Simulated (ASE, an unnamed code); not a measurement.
## Σ3 (112)[1-10] symmetric tilt boundary in MgSe (144 atoms): a reference run and its variants

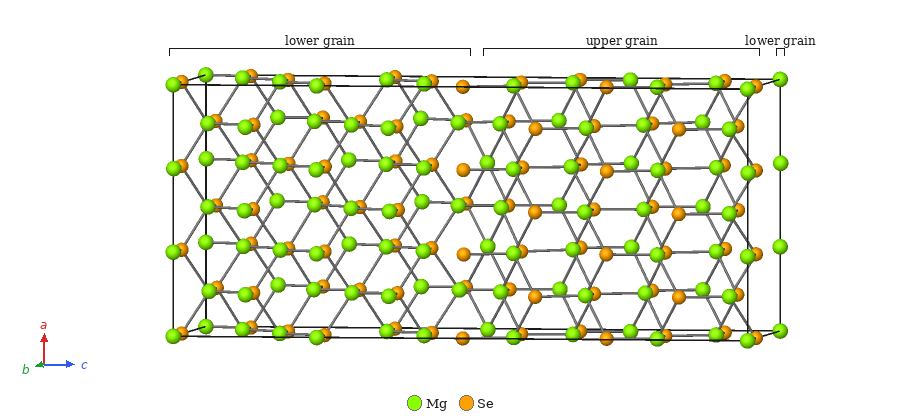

The cell (magnesium green, selenium orange). Bonds to atoms that aren't drawn are left out. Some periodic images of atoms are drawn too.

The cell holds 144 atoms: 72 Mg and 72 Se. Its edges and angles: a = 12.495 Å, b = 10.202 Å, c = 28.855 Å, α = 90.0°, β = 90.0°, γ = 90.0°. It derives from MgSe (zinc-blende). Zinc-blende MgSe (a = 5.89 Å); two grains mirrored in (112), tilt axis [1-10], misorientation 70.53 deg; 3 x 1 boundary periods, 2 lattice periods a grain, two boundaries a cell, upper grain shifted by [0, 0.17] of the boundary cell and opened by 0 Å, no atom removed; not relaxed, displaced by a Gaussian of 0.02 Å. Regions: lower grain, 72 atoms (36 Mg and 36 Se); upper grain, 72 atoms (36 Mg and 36 Se).

Geometry: as built.

Reference run: Kohn-Sham DFT, PBE, PAW (set soft_2, large core), plane waves (unnamed code), cutoff 420 eV, Γ point, fermi-dirac smearing of 0.025 eV.

| Quantity | Value |
| --- | --- |
| r.m.s. force component | 0.5528 eV/Å |
| pressure | 4.125 GPa |
| spacing of highest filled and lowest empty level | 0.0909 eV |
| SCF cycles | 19 |
| time | 99 s on 8 threads of Arm Neoverse V2, shared host |

Variants, in no order:
A. cutoff 200 eV
B. functional r2SCAN (small core, 500 eV)
C. small-core PAW

**Question.** Rank the variants by how far their forces lie from the reference's, least first.

C, A, B.

```csv
variant,"Δ force, r.m.s. (meV/Å)",share of r.m.s. force (%)
C. small-core PAW,1.09,0.197
A. cutoff 200 eV,18.8,3.40
"B. functional r2SCAN (small core, 500 eV)",87.7,15.9
```

[Logs are printed without paths, hosts, clocks, repeated set-up lines and the standing remarks that a program may print on its own settings, such as how far it seeks lower states.]

[Hosts, paths, dates, database ids (printed as entryN), source tags and the programs' standing remarks are cut or masked in the printed files.]
